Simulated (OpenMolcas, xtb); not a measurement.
# A ladder of methods for BHSF2 (SMILES FB(F)S)

BHSF2: 5 atoms, total charge 0, spin state singlet. SMILES: `FB(F)S`. The coordinates come from a GFN2-xTB relaxation.

Quantity: the dipole moment, in D. The values are calculated.

```
                             level            kind     program  value (D)   CPU time
                          GFN2-xTB  semi-empirical         xtb       1.49          –
                          GFN0-xTB  semi-empirical         xtb       1.25          –
                          GFN1-xTB  semi-empirical         xtb       1.86          –
                         HF/STO-3G    Hartree–Fock  OpenMolcas       0.84      1.9 s
                          HF/3-21G    Hartree–Fock  OpenMolcas       1.45      2.2 s
                        HF/pcseg-0    Hartree–Fock  OpenMolcas       1.74      3.7 s
                       HF/def2-SVP    Hartree–Fock  OpenMolcas       1.50      3.8 s
                      PBE/def2-SVP             GGA  OpenMolcas       1.33       13 s
                       TPSS/STO-3G        meta-GGA  OpenMolcas       0.74      8.4 s
B3LYP/6-31G* (spherical functions)   global hybrid  OpenMolcas       1.17       14 s
```

The values span 0.74 to 1.86 D. Magnitudes only: a small dipole may point the other way at some levels. Sets without polarisation functions give poor dipoles. CPU times are rough (shared hosts): they show what a rung costs within a factor of a few.

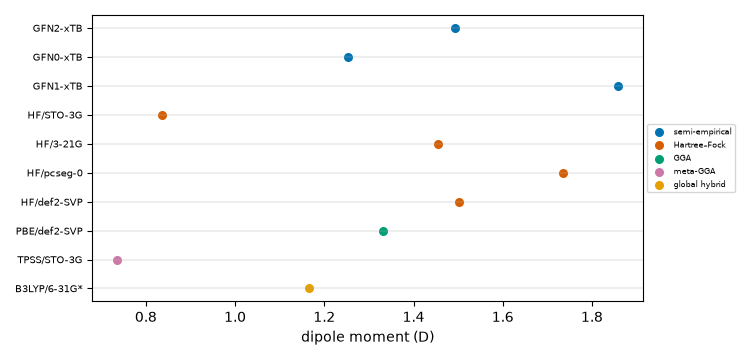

The values of the table, level by level.

Wall time of the runs with 5 atoms in the input: OpenMolcas (7 runs), 1.9 to 14 s each. They ran on one thread of Arm Neoverse V1. The times give a sense of scale. The machines were shared with other jobs.
